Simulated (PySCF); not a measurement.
Input

```
{"job": {"kind": "uv", "xc": "CAM-B3LYP", "basis": "def2-SVPD", "nstates": 5, "ntriplets": 2}, "charge": 0, "multiplicity": 1}
N      1.115739     0.933870     0.684366
C      1.377316    -0.129478    -0.024818
C      0.294372    -0.743666    -0.857265
C     -1.112906    -0.464642    -0.315502
N     -1.394013     0.735987     0.179037
O     -2.030579    -1.198973    -0.467415
H      1.771647     1.069569     1.461888
H      2.241493    -0.796689     0.131896
H      0.237329    -1.861392    -0.721564
H      0.513297    -0.391195    -1.976134
H     -2.274571     0.733706     0.834536
H     -0.670010     1.342214     0.514398
```

Run with:

```sh
OMP_NUM_THREADS=1 python probes_run.py task.json out
```

Geometry: GFN2-xTB, normal-mode sample at 600 K.

All numbers below come from PySCF 2.14.0, CAM-B3LYP/def2-SVPD, SCF density, gas phase.

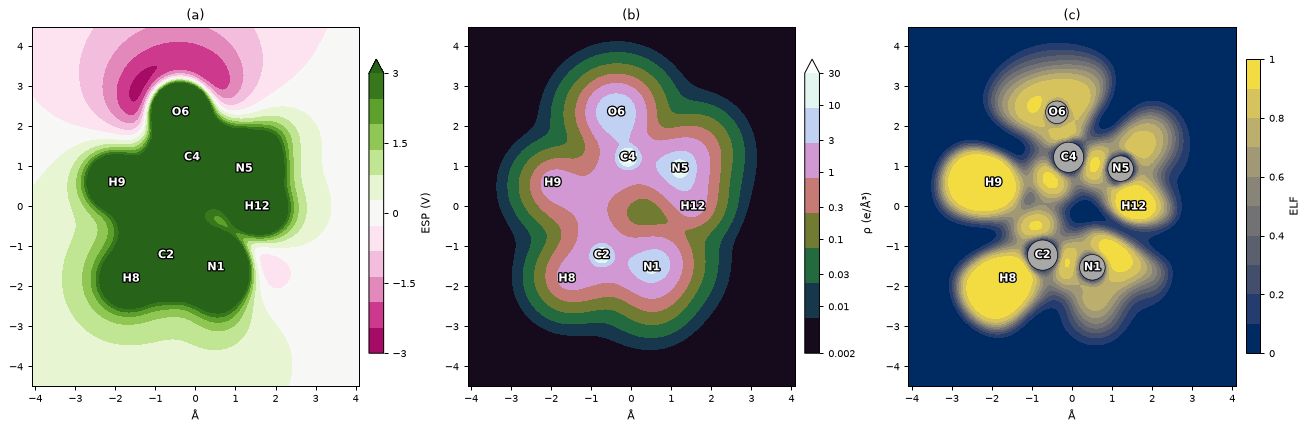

C3H6N2O (SMILES [H]/N=C/CC(N)=O). (a) electrostatic potential; (b) electron density; (c) electron localisation function on the plane of atoms C4, N5 and H12. Grey discs cover the atomic cores in the ELF map.

Read the bonding off the picture.

Answer. Atoms in the plane: N, C, O and H. C–O (1.19 Å): ρ at the midpoint is about 3.5 e/Å³; the ELF peaks at about 0.85 between the atoms; a short, multiple covalent bond. C–N (1.30 Å): ρ is about 2.6 e/Å³ halfway; the ELF peaks at about 0.90 between the atoms; a covalent bond. N–H (1.00 Å): the density is about 3 e/Å³ at the midpoint; the ELF climbs to about 1 towards the hydrogen, as it does in any bond to H (a covalent bond by its length). C–H (1.10 Å): ρ is about 2 e/Å³ halfway; the ELF climbs to about 1 towards the hydrogen: a covalent bond by its length. The ELF also peaks beside N1 and O6, away from the bonds: lone-pair regions. Outside the dense part of the molecule the potential is most negative (−2.6 V) near O6.

Run time: the TDDFT CAM-B3LYP/def2-SVPD run behind this (12 atoms in its input) took 36 s of wall time on one thread of Arm Neoverse N1, with a peak memory of 0.76 GiB. The host was shared with other jobs, which can slow a run.
